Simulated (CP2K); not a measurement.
# Ga2H4F2 ((H2Ga-mu-F)2) at PM6

Aim: the energy difference between two shapes of Ga2H4F2 ((H2Ga-mu-F)2) at PM6, from 2 runs. 

The results are computed with CP2K 2026.2.

4 further runs of the same task are left out: 2 that didn't finish, 2 set aside as unsound or not needed.

## (1) Starting point

The species is Ga2H4F2 (8 atoms), meant as a singlet with charge 0. The shape comes from GFN2-xTB, which is rough for such elements, and wasn't checked as a minimum.

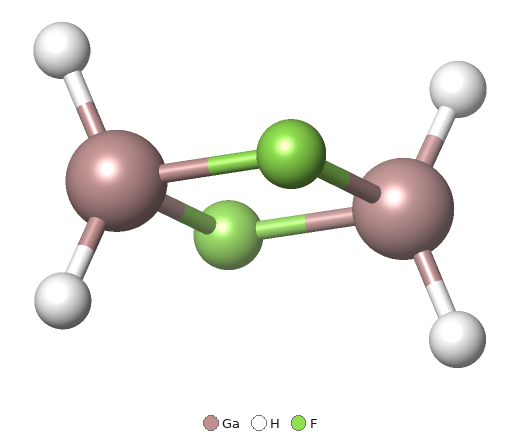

The structure, seen from a chosen angle (gallium pink, hydrogen white, fluorine green).

## (2) A single-point energy at PM6

Input file gas.inp:

```
&FORCE_EVAL
    METHOD QS
    &DFT
        CHARGE 0
        MULTIPLICITY 1
        &QS
            METHOD PM6
            EPS_DEFAULT 1.0E-10
            &SE
                &COULOMB
                    CUTOFF [angstrom] 50
                    RC_RANGE [angstrom] 0
                &END COULOMB
                &EXCHANGE
                    CUTOFF [angstrom] 50
                    RC_RANGE [angstrom] 0
                &END EXCHANGE
            &END SE
        &END QS
        # isolated system
        &POISSON
            PERIODIC NONE
            POISSON_SOLVER ANALYTIC
        &END POISSON
        # self-consistent field
        &SCF
            SCF_GUESS ATOMIC
            EPS_SCF 1.0E-06
            MAX_SCF 80
            ADDED_MOS 4
            &DIAGONALIZATION
                ALGORITHM STANDARD
            &END DIAGONALIZATION
            &MIXING
                METHOD DIRECT_P_MIXING
                ALPHA 0.4
            &END MIXING
        &END SCF
        &PRINT
            &MOMENTS
                PERIODIC F
                REFERENCE COM
                MAX_MOMENT 1
            &END MOMENTS
            &MO ON
                ENERGIES T
                OCCUPATION_NUMBERS T
                NDIGITS 6
                &EACH
                    QS_SCF 0
                &END EACH
                ADD_LAST NUMERIC
            &END MO
            &HIRSHFELD OFF
            &END HIRSHFELD
        &END PRINT
    &END DFT
    # structure
    &SUBSYS
        # box in angstrom
        &CELL
            ABC [angstrom] 15.8 15.4 16.2
            PERIODIC NONE
        &END CELL
        &COORD
            UNIT bohr
            Ga     1.6421909    -2.1394345     1.2168513
            H      3.6020637    -3.2129124    -0.6156161
            H      0.9296697    -2.6836568     3.9652690
            F      1.5483093     1.6007303     0.7252769
            Ga    -1.6386004     2.1378283    -1.2145837
            H     -3.6081486     3.2272932     0.6017833
            H     -0.9200699     2.6749451    -3.9652312
            F     -1.5554336    -1.6047743    -0.7137685
        &END COORD
        &TOPOLOGY
            &CENTER_COORDINATES
            &END CENTER_COORDINATES
        &END TOPOLOGY
    &END SUBSYS
&END FORCE_EVAL

&GLOBAL
    PROJECT_NAME gas
    RUN_TYPE ENERGY
    PRINT_LEVEL MEDIUM
&END GLOBAL
```

On the command line:

```
$ OMP_NUM_THREADS=1 cp2k.psmp -i gas.inp -o gas.out
```

The program printed:

```text
CP2K| version string:                                       CP2K version 2026.2
[...]
 GLOBAL| Method name                                                        CP2K
[...]
 GLOBAL| Run type                                                         ENERGY
[...]
                             - Atoms:                                          8
[...]
                             - Spherical basis functions:                     20
[...]
 Number of electrons:                                                         24
[...]
     1 P_Mix/Diag. 0.40E+00    0.0     0.68843657       -37.0599770675 -3.71E+01
[...]
    16 DIIS/Diag.  0.15E-06    0.0     0.00000021       -41.0867816809 -1.01E-11
  *** SCF run converged in    16 steps ***
  Core-core repulsion energy [eV]:                           1244.16700216767072
  Core Hamiltonian energy [eV]:                             -1866.91579138533029
  Two-electron integral energy [eV]:                         -990.55879706409780
  Electronic energy [eV]:                                   -2362.19518991737914
  Total energy [eV]:                                        -1118.02818774970865
  Atomic reference energy [eV]:                              1112.02398163377165
  Heat of formation [kcal/mol]:                              -138.46029329932466
[...]
 SE_DIPOLE| Moment [Debye]         -0.01523694      -0.00331498       0.00437843
 SE_DIPOLE| Derivative [a.u.]       0.00000000       0.00000000       0.00000000
 ENERGY| Total FORCE_EVAL ( QS ) energy [hartree]            -41.086781680907841
[...]
```

It took 1.4 s on 1 thread of Intel Xeon Platinum 8175M at 2.50GHz (Skylake/Cascade Lake), shared host; peak memory 0.19 GiB.

## (3) The distorted shape at the same level

Input file calc.inp:

```
&GLOBAL
  PROJECT calc
  RUN_TYPE ENERGY
  PRINT_LEVEL MEDIUM
&END GLOBAL
&FORCE_EVAL
  METHOD QS
  &DFT
    CHARGE 0
    MULTIPLICITY 1
    &QS
      METHOD PM6
      EPS_DEFAULT 1.0E-10
      &SE
        &COULOMB
          CUTOFF [angstrom] 50
          RC_RANGE [angstrom] 0
        &END COULOMB
        &EXCHANGE
          CUTOFF [angstrom] 50
          RC_RANGE [angstrom] 0
        &END EXCHANGE
      &END SE
    &END QS
    # isolated system
    &POISSON
      PERIODIC NONE
      POISSON_SOLVER ANALYTIC
    &END POISSON
    # self-consistent field
    &SCF
      SCF_GUESS ATOMIC
      EPS_SCF 1.0E-06
      MAX_SCF 80
      ADDED_MOS 4
      &DIAGONALIZATION
        ALGORITHM STANDARD
      &END DIAGONALIZATION
      &MIXING
        METHOD DIRECT_P_MIXING
        ALPHA 0.4
      &END MIXING
    &END SCF
    &PRINT
      &MOMENTS
        PERIODIC F
        REFERENCE COM
        MAX_MOMENT 1
      &END MOMENTS
      &MO ON
        ENERGIES T
        OCCUPATION_NUMBERS T
        NDIGITS 6
        &EACH
          QS_SCF 0
        &END EACH
        ADD_LAST NUMERIC
      &END MO
      &HIRSHFELD OFF
      &END HIRSHFELD
    &END PRINT
  &END DFT
  &SUBSYS
    &CELL
      ABC [angstrom] 15.9 15.5 16.2
      PERIODIC NONE
    &END CELL
    &COORD
      UNIT bohr
      Ga     1.5985571    -2.1675348     1.2218988
      H      3.6668113    -3.2701937    -0.5758921
      H      0.9638246    -2.6774169     3.9311368
      F      1.5460813     1.6153171     0.7140821
      Ga    -1.6816578     2.1637704    -1.2412950
      H     -3.6409845     3.2524662     0.6560109
      H     -0.9015789     2.7118061    -3.9803056
      F     -1.5106905    -1.6409853    -0.6780186
    &END COORD
    &TOPOLOGY
      &CENTER_COORDINATES
      &END CENTER_COORDINATES
    &END TOPOLOGY
  &END SUBSYS
&END FORCE_EVAL
```

On the command line:

```
$ OMP_NUM_THREADS=1 cp2k.psmp -i calc.inp > calc.out 2>&1
```

The program printed:

```text
CP2K| version string:                                       CP2K version 2026.2
[...]
 GLOBAL| Method name                                                        CP2K
[...]
 GLOBAL| Run type                                                         ENERGY
[...]
                             - Atoms:                                          8
[...]
                             - Spherical basis functions:                     20
[...]
 Number of electrons:                                                         24
[...]
     1 P_Mix/Diag. 0.40E+00    0.0     0.70390477       -37.0749444008 -3.71E+01
[...]
    17 DIIS/Diag.  0.25E-06    0.0     0.00000029       -41.0830772352 -2.22E-12
  *** SCF run converged in    17 steps ***
  Core-core repulsion energy [eV]:                           1240.50915110523033
  Core Hamiltonian energy [eV]:                             -1867.15697275708089
  Two-electron integral energy [eV]:                         -982.55912600707518
  Electronic energy [eV]:                                   -2358.43653576061843
  Total energy [eV]:                                        -1117.92738465538832
  Atomic reference energy [eV]:                              1112.02398163377165
  Heat of formation [kcal/mol]:                              -136.13571853697218
[...]
 SE_DIPOLE| Moment [Debye]          0.35628406      -0.21683759       0.25102037
 SE_DIPOLE| Derivative [a.u.]       0.00000000       0.00000000       0.00000000
 ENERGY| Total FORCE_EVAL ( QS ) energy [hartree]            -41.083077235193073
[...]
```

It took 1.3 s on 1 thread of Intel Xeon Platinum 8175M at 2.50GHz (Skylake/Cascade Lake), shared host; peak memory 0.18 GiB.

## (4) What came out

Level: PM6.

| quantity | value |
| --- | --- |
| first shape: total energy | -41.08678 Eh |
| first shape: dipole moment | 0.02 D |
| first shape: HOMO energy | -12.46 eV |
| first shape: LUMO energy | -0.42 eV |
| first shape: HOMO–LUMO gap | 12.04 eV |
| first shape: heat of formation | -138.5 kcal/mol |
| distorted shape: total energy | -41.08308 Eh |
| distorted shape: dipole moment | 0.49 D |
| distorted shape: HOMO energy | -12.39 eV |
| distorted shape: LUMO energy | -0.46 eV |
| distorted shape: HOMO–LUMO gap | 11.93 eV |
| distorted shape: heat of formation | -136.1 kcal/mol |
| energy change with the atoms displaced | 0.101 eV |

What this shows: With the atoms displaced the energy rises by 0.10 eV (9.7 kJ/mol). The first shape isn't relaxed at this level, so the change isn't measured from a minimum.
